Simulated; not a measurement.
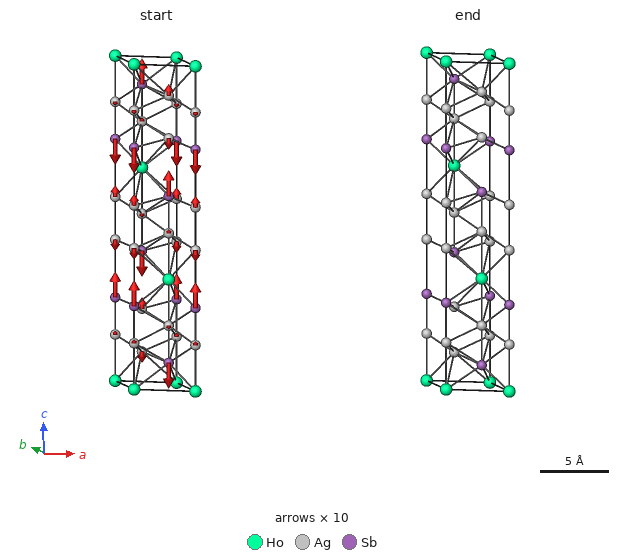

The structure of crystalline HoAg₄Sb₂ (a generated structure, set up in R-3m) before (left) and after (right) a relaxation, at one scale. The red arrows give the displacements (the part carried along by the change of the cell is left out), magnified 10 times.

A ball-and-stick model of the conventional cell (3 times the calculation's cell), seen slightly off an axis. Lengths and directions refer to the drawn axes.

All numbers below come from DFT, PAW plane waves, PBE (with Hubbard U).

The input:
```yaml
crystal:
  lattice:
    - [2.3378231, 4.04922175, 0.0]
    - [-2.3378231, 4.04922175, 0.0]
    - [0.0, -2.69948117, 8.14560677]
  atoms:
    - { symbol: Ho, position: [0.0, 0.0, 0.0], spin: 3.0 }
    - { symbol: Ag, position: [0.14196, 0.14196, 0.42588] }
    - { symbol: Ag, position: [0.85804, 0.85804, 0.57412] }
    - { symbol: Ag, position: [0.43411, 0.43411, 0.30233] }
    - { symbol: Ag, position: [0.56589, 0.56589, 0.69767] }
    - { symbol: Sb, position: [0.25634, 0.25634, 0.76902] }
    - { symbol: Sb, position: [0.74366, 0.74366, 0.23098] }
kpoints:
  mp_grid: { grid: [5, 5, 5], shift: [0, 0, 0] }
magnetization:
  spin_polarized: true
scf:
  occupations: { method: fermi_dirac }
  lower_state_search: standard
hamiltonian:
  pseudopotentials: { kind: paw }
  xc: pbe
  hubbard: { projectors: atomic, sites: [{ species: Ho, l: f, u_eff: 6.88 }] }
basis:
  ecutwfc: 420
output:
  forces: true
  stress: true
  eigenvalues: true
relax:
  max_steps: 40
  cell: {}
```

Command:
```bash
dft run input.yaml --threads 1 --pin off --max-ram 2560MiB --backend cpu --events-out ev --progress --plain --runs-dir out
```

Describe what moved and what it gained.

Answer. The run was cut off at its time limit before the relaxation converged, so the last structure is only a point on the way. Over 1 geometry step the energy falls by 3.6 meV per atom. The largest force component goes from 0.67 to 0.55 eV/Å. Pressure: 3.57 GPa at the start and −2.50 GPa at the end. The largest moves relative to the cell, 0.20 Å, are those of Sb6 and Sb7. Sb7 goes along −c. By element the largest moves are Sb 0.20 Å, Ag 0.09 Å. Ho stays in place. The drawn cell changes as follows: a = b 4.676 → 4.818 Å (+3.0 %), c 24.437 → 24.641 Å (+0.8 %); the volume changes by +7.1 %. Near-neighbour distances that change, for instance: Ag2–Sb7 3.132 → 3.327 Å, Ag2–Sb6 2.795 → 2.986 Å, Ag2–Ag4 2.881 → 3.003 Å, Ag4–Sb7 2.761 → 2.867 Å. The space group stays R-3m (No. 166).

Time and hardware: the run behind this (7 atoms in its input) was stopped at its time limit after 4.4 min of wall time on one thread of Intel Xeon Platinum 8488C (Sapphire Rapids). The host was shared with other jobs. The program was a development build.
